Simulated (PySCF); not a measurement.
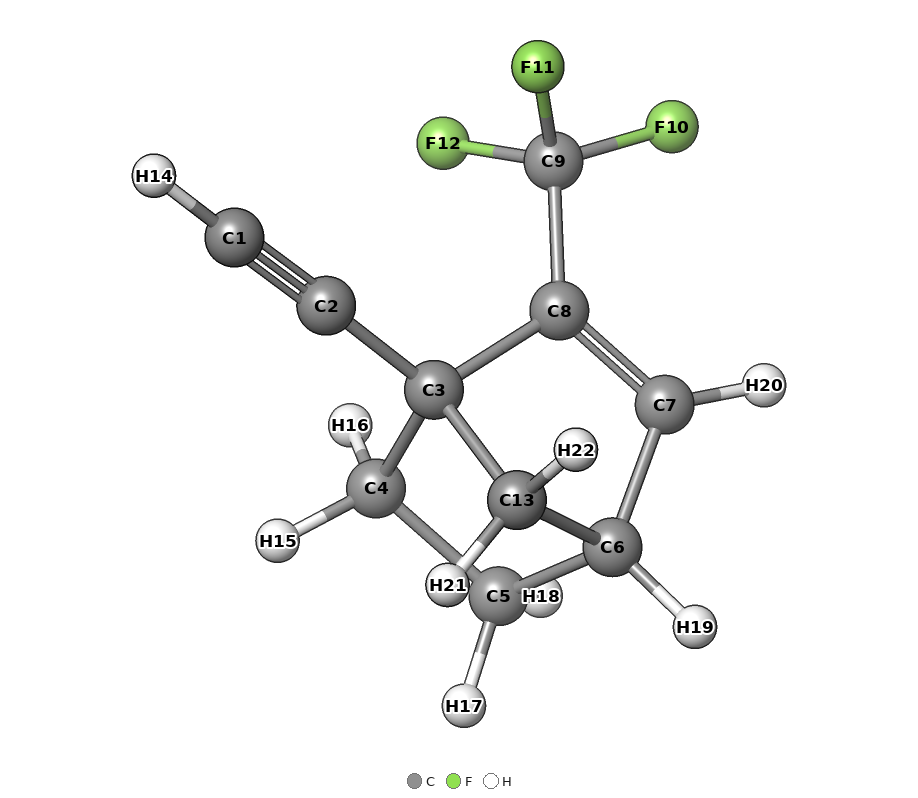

Computed geometry: PBE0-D3(BJ)/def2-SVP optimisation. No frequency run is at hand to confirm it as a minimum. Level of theory: B3LYP/pcJ-1 indirect spin-spin coupling, non-relativistic, gas phase (PySCF 2.14.0). Isotopes: 13C, 19F, 1H.

Give the spin–spin coupling constants of these pairs, with the number of bonds between them: C9/F12, C9/F11, C9/F10, C8/F10, C8/F12, F10/F12, F10/F11, C3/F10, C3/F11, C7/F11.

```csv
pair,bonds apart,J (Hz)
"C9, F12",1,−331.2
"C9, F11",1,−335.0
"C9, F10",1,−333.6
"C8, F10",2,32.8
"C8, F12",2,32.5
"F10, F12",2,73.2
"F10, F11",2,63.7
"C3, F10",3,4.6
"C3, F11",3,−1.1
"C7, F11",3,5.0
```

Density functionals are unreliable for couplings to fluorine, so those rows may be far off.

Run time: the B3LYP/pcJ-1 indirect spin-spin coupling run behind this (22 atoms in its input) needed 89 s of wall time on 2 threads of AMD EPYC 9R45, with a peak memory of 3.4 GiB. The host was shared with other jobs, which can slow a run.
